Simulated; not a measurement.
# How the conductance of Cu/BN/Ni changes with thickness, part 6 of 7

Wanted: T(E), the conductance and its decay constant for Cu/BN/Ni. The lower electrode is Cu fcc(111), the upper one Ni fcc(111); the barrier is BN wurtzite(0001) (whole bilayers). In the first transport cell, after relaxation, the nearest pair of electrode and barrier is Cu–N at 2.00 Å, along the normal, at the lower face and Ni–N at 2.24 Å, along the normal, at the upper one. All share a net of side 2.567 Å, which strains the lower electrode by +0.0 %, the upper one by +3.1 % and the barrier by +0.3 %, against typed lattice constants near PBE's. The first steps treat the bulk electrodes alone.

PBE DFT, plane waves, PAW files (the session's first sound run).

So far, conductance g0 of the junction (G₀): step 6 (conductance, atomic planes in the barrier 4, gap between …) 0.162.

**8. Conductance, atomic planes in the barrier 12, gap between the electrodes 14.87 Å**

Level of this step: PBE DFT, plane waves, PAW files; ballistic transmission by layer matching between semi-infinite leads.

System of this step: Cu/BN/Ni. The cell holds 30 atoms: 8 Cu, 6 N, 6 B and 10 Ni. Cell: a = 2.567 Å, b = 2.567 Å, c = 61.483 Å, α = 90.0°, β = 90.0°, γ = 120.0°. Regions: left electrode, 8 atoms (8 Cu); barrier, 12 atoms (6 N and 6 B); right electrode, 10 atoms (10 Ni). Vacuum lies along c.

Barrier layers are added or taken out in the middle, and the relaxed faces stay.

input.yaml reads:

```yaml
crystal:
  lattice:
    - [2.567, 0.0, 0.0]
    - [-1.2835, 2.2230872115, 0.0]
    - [0.0, 0.0, 61.4829320539]
  atoms:
    - { symbol: Cu, position: [0.66666667, 0.33333333, 0.1138527355] }
    - { symbol: Cu, position: [0.0, 0.0, 0.147921178] }
    - { symbol: Cu, position: [0.33333333, 0.66666667, 0.1819896205] }
    - { symbol: Cu, position: [0.66666667, 0.33333333, 0.216058063] }
    - { symbol: Cu, position: [0.0, 0.0, 0.2501265055] }
    - { symbol: Cu, position: [0.33333333, 0.66666667, 0.2841949481] }
    - { symbol: Cu, position: [0.66666667, 0.33333333, 0.3182633906] }
    - { symbol: Cu, position: [0.0, 0.0, 0.3518460239] }
    - { symbol: "N", position: [0.0, 0.0, 0.3843054844] }
    - { symbol: B, position: [0.33333333, 0.66666667, 0.3913884211] }
    - { symbol: "N", position: [0.33333333, 0.66666667, 0.4186458919] }
    - { symbol: B, position: [0.0, 0.0, 0.4263237297] }
    - { symbol: "N", position: [0.0, 0.0, 0.4532809905] }
    - { symbol: B, position: [0.33333333, 0.66666667, 0.4609524201] }
    - { symbol: "N", position: [0.33333333, 0.66666667, 0.4880002282] }
    - { symbol: B, position: [0.0, 0.0, 0.495678066] }
    - { symbol: "N", position: [0.0, 0.0, 0.5226353268] }
    - { symbol: B, position: [0.33333333, 0.66666667, 0.5303067564] }
    - { symbol: "N", position: [0.33333333, 0.66666667, 0.5573545646] }
    - { symbol: B, position: [0.0, 0.0, 0.5653845908] }
    - { symbol: Ni, position: [0.33333333, 0.66666667, 0.5937525146], spin: 0.7 }
    - { symbol: Ni, position: [0.66666667, 0.33333333, 0.6264679885], spin: 0.7 }
    - { symbol: Ni, position: [0.0, 0.0, 0.658927898], spin: 0.7 }
    - { symbol: Ni, position: [0.33333333, 0.66666667, 0.6913878075], spin: 0.7 }
    - { symbol: Ni, position: [0.66666667, 0.33333333, 0.723847717], spin: 0.7 }
    - { symbol: Ni, position: [0.0, 0.0, 0.7563076265], spin: 0.7 }
    - { symbol: Ni, position: [0.33333333, 0.66666667, 0.788767536], spin: 0.7 }
    - { symbol: Ni, position: [0.66666667, 0.33333333, 0.8212274455], spin: 0.7 }
    - { symbol: Ni, position: [0.0, 0.0, 0.853687355], spin: 0.7 }
    - { symbol: Ni, position: [0.33333333, 0.66666667, 0.8861472645], spin: 0.7 }
magnetization:
  spin_polarized: true
kpoints:
  mp_grid: { grid: [12, 12, 1] }
scf:
  occupations: { method: fermi_dirac, width: 0.1 }
  max_iter: 150
hamiltonian:
  xc: pbe
output:
  transmission:
    kmesh: [36, 36]
    e_range: [-0.26, 0.27]
    de: 0.0375
    leads: [[3, 4], [25, 26]]
```

Command:

```console
> dft run input.yaml --threads 4 --pin off --max-ram 12288MiB --backend cpu --events-out ev --progress --plain --runs-dir out
```

Numbers of over 12 decimals in the logs are rounded to 6 here.

The log of the run:

```text
[...]
Crystal: 30 atoms, lattice volume = 350.862 Å³
Basis set: ecut = 420 eV, 7015 PW (Γ)
Bands: 233, of which v1, the nominal top of the filled ones, is band 190 counted from 1 (189 counted from 0)
Symmetry: 6 space group operations
[...]
k-points: 19 of 144 (time reversal used)
[...]
Starting moments: Σ|m| = 7 μB on 10 of 30 sites
[...]
slowest decay  : 0.0758 /Å at (0.0833, 0.0000)
[...]
filled         : 16.4 meV under the level at which it is neutral
    channels       : 6.697531e-1 up, 1.821759e0 down
[...]
slowest decay  : 0.0701 /Å at (0.4722, 0.0556)
  junction   : crystal 0 to crystal 1, 13.63 to 44.81 Å
    transmission   : 1.454426e-3 up, 1.883913e-3 down
[...]
resistance     : 4.3585e-1 Ω µm² beyond half of each lead's own
[key lines of the parts left out:]
SCF converged after 25 iterations
Magnetization: 6.0718 μB (193.0359 up, 186.9641 down)
Free energy (F): -114648.820620 eV
Fermi energy:    11.596972 eV
```

Elapsed: 8 min, on 4 threads of Arm Neoverse V2, shared host; peak memory 3.2 GiB; 30 min of CPU time.

G = 2.3e12 S/m² (1/G = 0.437 Ω µm²), 0.11 times the step before of this kind. The largest error estimate is 22 %, from the leads' potential steps. In the worse lead the potential repeats within 25.4 meV, which the program flags as too much for a lead, so G carries that doubt.

**9. Conductance, atomic planes in the barrier 16, gap between the electrodes 19.14 Å**

System of this step: Cu/BN/Ni. The cell holds 34 atoms: 8 Cu, 8 N, 8 B and 10 Ni. Cell: a = 2.567 Å, b = 2.567 Å, c = 65.747 Å, α = 90.0°, β = 90.0°, γ = 120.0°. Regions: left electrode, 8 atoms (8 Cu); barrier, 16 atoms (8 N and 8 B); right electrode, 10 atoms (10 Ni). Vacuum lies along c.

Barrier layers are added or taken out in the middle, and the relaxed faces stay.

input.yaml reads:

```yaml
crystal:
  lattice:
    - [2.567, 0.0, 0.0]
    - [-1.2835, 2.2230872115, 0.0]
    - [0.0, 0.0, 65.7470400034]
  atoms:
    - { symbol: Cu, position: [0.66666667, 0.33333333, 0.1064686714] }
    - { symbol: Cu, position: [0.0, 0.0, 0.1383275618] }
    - { symbol: Cu, position: [0.33333333, 0.66666667, 0.1701864521] }
    - { symbol: Cu, position: [0.66666667, 0.33333333, 0.2020453424] }
    - { symbol: Cu, position: [0.0, 0.0, 0.2339042327] }
    - { symbol: Cu, position: [0.33333333, 0.66666667, 0.265763123] }
    - { symbol: Cu, position: [0.66666667, 0.33333333, 0.2976220134] }
    - { symbol: Cu, position: [0.0, 0.0, 0.3290266023] }
    - { symbol: "N", position: [0.0, 0.0, 0.3593808632] }
    - { symbol: B, position: [0.33333333, 0.66666667, 0.366004427] }
    - { symbol: "N", position: [0.33333333, 0.66666667, 0.3914940798] }
    - { symbol: B, position: [0.0, 0.0, 0.3986739617] }
    - { symbol: "N", position: [0.0, 0.0, 0.423882875] }
    - { symbol: B, position: [0.33333333, 0.66666667, 0.4310567643] }
    - { symbol: "N", position: [0.33333333, 0.66666667, 0.4563503524] }
    - { symbol: B, position: [0.0, 0.0, 0.4635302343] }
    - { symbol: "N", position: [0.0, 0.0, 0.4887391476] }
    - { symbol: B, position: [0.33333333, 0.66666667, 0.4959130369] }
    - { symbol: "N", position: [0.33333333, 0.66666667, 0.521206625] }
    - { symbol: B, position: [0.0, 0.0, 0.5283865069] }
    - { symbol: "N", position: [0.0, 0.0, 0.5535954202] }
    - { symbol: B, position: [0.33333333, 0.66666667, 0.5607693095] }
    - { symbol: "N", position: [0.33333333, 0.66666667, 0.5860628976] }
    - { symbol: B, position: [0.0, 0.0, 0.5935721262] }
    - { symbol: Ni, position: [0.33333333, 0.66666667, 0.6201002122], spin: 0.7 }
    - { symbol: Ni, position: [0.66666667, 0.33333333, 0.6506938825], spin: 0.7 }
    - { symbol: Ni, position: [0.0, 0.0, 0.6810485632], spin: 0.7 }
    - { symbol: Ni, position: [0.33333333, 0.66666667, 0.711403244], spin: 0.7 }
    - { symbol: Ni, position: [0.66666667, 0.33333333, 0.7417579248], spin: 0.7 }
    - { symbol: Ni, position: [0.0, 0.0, 0.7721126055], spin: 0.7 }
    - { symbol: Ni, position: [0.33333333, 0.66666667, 0.8024672863], spin: 0.7 }
    - { symbol: Ni, position: [0.66666667, 0.33333333, 0.832821967], spin: 0.7 }
    - { symbol: Ni, position: [0.0, 0.0, 0.8631766478], spin: 0.7 }
    - { symbol: Ni, position: [0.33333333, 0.66666667, 0.8935313286], spin: 0.7 }
magnetization:
  spin_polarized: true
kpoints:
  mp_grid: { grid: [12, 12, 1] }
scf:
  occupations: { method: fermi_dirac, width: 0.1 }
  max_iter: 150
hamiltonian:
  xc: pbe
output:
  transmission:
    kmesh: [36, 36]
    e_range: [-0.26, 0.27]
    de: 0.0375
    leads: [[3, 4], [29, 30]]
```

The log of the run:

```text
[...]
Crystal: 34 atoms, lattice volume = 375.196 Å³
Basis set: ecut = 420 eV, 7509 PW (Γ)
Bands: 242, of which v1, the nominal top of the filled ones, is band 198 counted from 1 (197 counted from 0)
Symmetry: 6 space group operations
[...]
k-points: 19 of 144 (time reversal used)
[...]
Starting moments: Σ|m| = 7 μB on 10 of 34 sites
[...]
slowest decay  : 0.0758 /Å at (0.0833, 0.0000)
[...]
filled         : 16.4 meV under the level at which it is neutral
    channels       : 6.697531e-1 up, 1.821759e0 down
[...]
slowest decay  : 0.0701 /Å at (0.4722, 0.0556)
  junction   : crystal 0 to crystal 1, 13.63 to 49.08 Å
    transmission   : 1.650613e-4 up, 2.267143e-4 down
[...]
resistance     : 3.6407e0 Ω µm² beyond half of each lead's own
[key lines of the parts left out:]
SCF converged after 24 iterations
Magnetization: 6.0648 μB (201.0324 up, 194.9676 down)
Free energy (F): -115733.202172 eV
Fermi energy:    11.623994 eV
```

It took 9.2 min on 4 threads; peak memory 3.6 GiB.

Each spin. Transmission, zone mean against energy, zero at the Fermi level:

```tsv
energy (eV)	transmission, up	transmission, down
-0.260	7.9e-4	8.5e-4
-0.223	6.4e-4	7.3e-4
-0.185	5.1e-4	6.2e-4
-0.147	4.0e-4	5.1e-4
-0.110	3.1e-4	4.0e-4
-0.072	2.5e-4	3.4e-4
-0.035	2.0e-4	2.8e-4
0.003	1.7e-4	2.3e-4
0.040	1.3e-4	1.8e-4
0.077	9.7e-5	1.3e-4
0.115	7.0e-5	9.4e-5
0.152	5.7e-5	7.6e-5
0.190	4.7e-5	6.3e-5
0.228	3.9e-5	5.1e-5
0.265	3.2e-5	4.1e-5
```

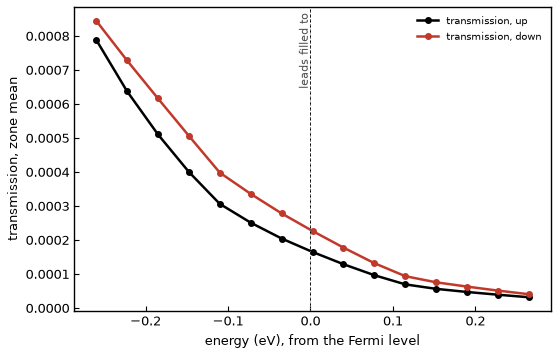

Transmission, zone mean, plotted against energy.

G = 2.7e11 S/m² (1/G = 3.64 Ω µm²), 0.12 times the step before of this kind. The largest error estimate is 21 %, from the mesh across the current. In the worse lead the potential repeats within 25.5 meV, which the program flags as too much for a lead, so G carries that doubt.

**10. Conductance, atomic planes in the barrier 20, gap between the electrodes 23.4 Å**

System of this step: Cu/BN/Ni. The cell holds 38 atoms: 8 Cu, 10 N, 10 B and 10 Ni. Cell: a = 2.567 Å, b = 2.567 Å, c = 70.011 Å, α = 90.0°, β = 90.0°, γ = 120.0°. Regions: left electrode, 8 atoms (8 Cu); barrier, 20 atoms (10 N and 10 B); right electrode, 10 atoms (10 Ni). Vacuum lies along c.

Barrier layers are added or taken out in the middle, and the relaxed faces stay.

input.yaml reads:

```yaml
crystal:
  lattice:
    - [2.567, 0.0, 0.0]
    - [-1.2835, 2.2230872115, 0.0]
    - [0.0, 0.0, 70.0111479529]
  atoms:
    - { symbol: Cu, position: [0.66666667, 0.33333333, 0.0999840769] }
    - { symbol: Cu, position: [0.0, 0.0, 0.1299025656] }
    - { symbol: Cu, position: [0.33333333, 0.66666667, 0.1598210542] }
    - { symbol: Cu, position: [0.66666667, 0.33333333, 0.1897395429] }
    - { symbol: Cu, position: [0.0, 0.0, 0.2196580315] }
    - { symbol: Cu, position: [0.33333333, 0.66666667, 0.2495765202] }
    - { symbol: Cu, position: [0.66666667, 0.33333333, 0.2794950089] }
    - { symbol: Cu, position: [0.0, 0.0, 0.3089868659] }
    - { symbol: "N", position: [0.0, 0.0, 0.3374923663] }
    - { symbol: B, position: [0.33333333, 0.66666667, 0.3437125145] }
    - { symbol: "N", position: [0.33333333, 0.66666667, 0.3676496912] }
    - { symbol: B, position: [0.0, 0.0, 0.3743922743] }
    - { symbol: "N", position: [0.0, 0.0, 0.3980658103] }
    - { symbol: B, position: [0.33333333, 0.66666667, 0.4048027657] }
    - { symbol: "N", position: [0.33333333, 0.66666667, 0.4285558193] }
    - { symbol: B, position: [0.0, 0.0, 0.4352984024] }
    - { symbol: "N", position: [0.0, 0.0, 0.4589719384] }
    - { symbol: B, position: [0.33333333, 0.66666667, 0.4657088939] }
    - { symbol: "N", position: [0.33333333, 0.66666667, 0.4894619475] }
    - { symbol: B, position: [0.0, 0.0, 0.4962045306] }
    - { symbol: "N", position: [0.0, 0.0, 0.5198780666] }
    - { symbol: B, position: [0.33333333, 0.66666667, 0.526615022] }
    - { symbol: "N", position: [0.33333333, 0.66666667, 0.5503680756] }
    - { symbol: B, position: [0.0, 0.0, 0.5571106587] }
    - { symbol: "N", position: [0.0, 0.0, 0.5807841947] }
    - { symbol: B, position: [0.33333333, 0.66666667, 0.5875211502] }
    - { symbol: "N", position: [0.33333333, 0.66666667, 0.6112742038] }
    - { symbol: B, position: [0.0, 0.0, 0.6183260744] }
    - { symbol: Ni, position: [0.33333333, 0.66666667, 0.6432384374], spin: 0.7 }
    - { symbol: Ni, position: [0.66666667, 0.33333333, 0.6719687656], spin: 0.7 }
    - { symbol: Ni, position: [0.0, 0.0, 0.7004746603], spin: 0.7 }
    - { symbol: Ni, position: [0.33333333, 0.66666667, 0.728980555], spin: 0.7 }
    - { symbol: Ni, position: [0.66666667, 0.33333333, 0.7574864497], spin: 0.7 }
    - { symbol: Ni, position: [0.0, 0.0, 0.7859923444], spin: 0.7 }
    - { symbol: Ni, position: [0.33333333, 0.66666667, 0.8144982391], spin: 0.7 }
    - { symbol: Ni, position: [0.66666667, 0.33333333, 0.8430041337], spin: 0.7 }
    - { symbol: Ni, position: [0.0, 0.0, 0.8715100284], spin: 0.7 }
    - { symbol: Ni, position: [0.33333333, 0.66666667, 0.9000159231], spin: 0.7 }
magnetization:
  spin_polarized: true
kpoints:
  mp_grid: { grid: [12, 12, 1] }
scf:
  occupations: { method: fermi_dirac, width: 0.1 }
  max_iter: 150
hamiltonian:
  xc: pbe
output:
  transmission:
    kmesh: [36, 36]
    e_range: [-0.26, 0.27]
    de: 0.0375
    leads: [[3, 4], [33, 34]]
```

The log of the run:

```text
[...]
Crystal: 38 atoms, lattice volume = 399.530 Å³
Basis set: ecut = 420 eV, 8003 PW (Γ)
Bands: 252, of which v1, the nominal top of the filled ones, is band 206 counted from 1 (205 counted from 0)
Symmetry: 6 space group operations
[...]
k-points: 19 of 144 (time reversal used)
[...]
Starting moments: Σ|m| = 7 μB on 10 of 38 sites
[...]
slowest decay  : 0.0758 /Å at (0.0833, 0.0000)
[...]
filled         : 16.4 meV under the level at which it is neutral
    channels       : 6.697531e-1 up, 1.821759e0 down
[...]
slowest decay  : 0.0701 /Å at (0.4722, 0.0556)
  junction   : crystal 0 to crystal 1, 13.63 to 53.34 Å
    transmission   : 1.946038e-5 up, 2.780457e-5 down
[...]
resistance     : 2.9278e1 Ω µm² beyond half of each lead's own
[key lines of the parts left out:]
SCF converged after 24 iterations
Magnetization: 6.0611 μB (209.0305 up, 202.9695 down)
Free energy (F): -116817.591353 eV
Fermi energy:    11.650777 eV
```

The job ended after 10 min (4 threads; peak memory 3.9 GiB).

G = 3.4e10 S/m² (1/G = 29.3 Ω µm²), 0.12 times the step before of this kind. Apart from band edges and resonances, the largest error estimate is 28 %, from the mesh across the current. For edges and narrow resonances that could lie between the energies solved the program puts 160 %, while dropping every other energy moves G by 1.2 %. In the worse lead the potential repeats within 25.5 meV, which the program flags as too much for a lead, so G carries that doubt.

**11. Comparing the runs**

Times are for 4 threads of Arm Neoverse V2, shared host. Results by setting:

```tsv
no.	gap between the electrodes (Å)	junction conductance (S/m²)	resistance-area product beyond the leads (Ω um²)	time	memory (GiB)
1	6.34	2.20e14	0.003734	6 min	2.6
2	10.61	2.14e13	0.04601	6.6 min	3.0
3	14.87	2.29e12	0.4359	8 min	3.2
4	19.14	2.75e11	3.641	9.2 min	3.6
5	23.4	3.42e10	29.28	10 min	3.9
```

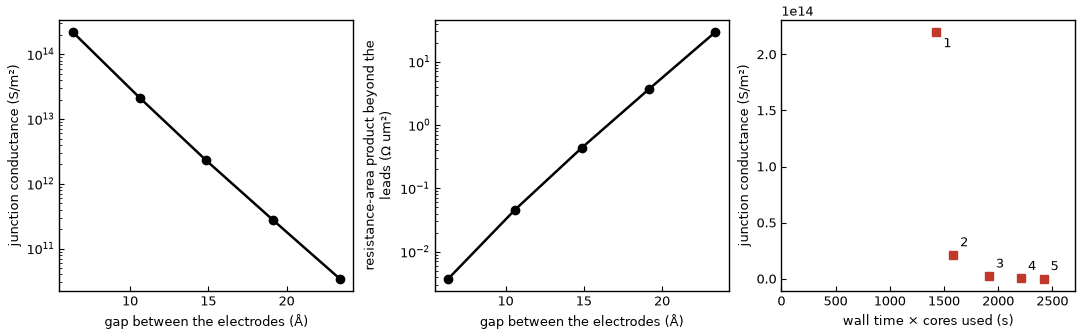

The series as plots; the last panel sets the first result against cost, with the runs numbered as in the table.

The runs together, line t_junction_0_up. Table of t_junction_0_up by energy, zero at the Fermi level:

```tsv
energy (eV)	6.34	10.61	14.87	19.14	23.4
-0.260	0.164	0.0215	0.00388	7.9e-4	1.6e-4
-0.223	0.165	0.0204	0.00340	6.4e-4	1.2e-4
-0.185	0.164	0.0192	0.00297	5.1e-4	9.1e-5
-0.147	0.157	0.0180	0.00256	4.0e-4	6.5e-5
-0.110	0.152	0.0166	0.00217	3.1e-4	4.4e-5
-0.072	0.147	0.0156	0.00191	2.5e-4	3.4e-5
-0.035	0.145	0.0147	0.00167	2.0e-4	2.6e-5
0.003	0.148	0.0138	0.00145	1.7e-4	1.9e-5
0.040	0.142	0.0128	0.00124	1.3e-4	1.4e-5
0.077	0.139	0.0119	0.00104	9.7e-5	9.5e-6
0.115	0.132	0.0107	8.4e-4	7.0e-5	6.1e-6
0.152	0.127	0.0100	7.3e-4	5.7e-5	4.6e-6
0.190	0.127	0.00948	6.5e-4	4.7e-5	3.6e-6
0.228	0.123	0.00887	5.7e-4	3.9e-5	2.9e-6
0.265	0.123	0.00828	5.0e-4	3.2e-5	2.2e-6
```

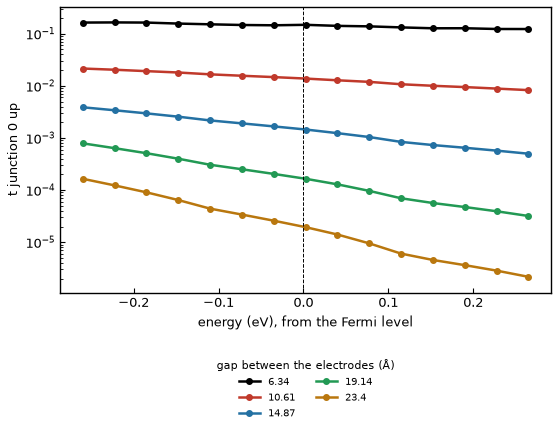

t_junction_0_up against energy.

**12. Decay with thickness**

This step: Fit of the logarithm of the conductance against the barrier's thickness, from PBE DFT, plane waves, PAW files.

No new run: the logarithm is fitted against the thickness.

This step gave:

| Property | Result |
| --- | --- |
| decay constant of the conductance | 0.51 Å⁻¹ |
| r.m.s. misfit of ln G | 0.07 |

From the end points alone, β = ln(2.2e+14 / 3.42e+10) / 17.06 Å = 8.77 / 17.06 Å = 0.51 Å⁻¹. One end point carries an error estimate of 111 %; a factor of 2.1 on it would move β by 0.04 Å⁻¹.

(Continued in part 7 of 7.)

[Logs are printed without paths, hosts, clocks, repeated set-up lines and the standing remarks that a program may print on its own settings, such as how far it seeks lower states.]

[Hosts, paths, dates, database ids (printed as entryN), source tags and the programs' standing remarks are cut or masked in the printed files.]
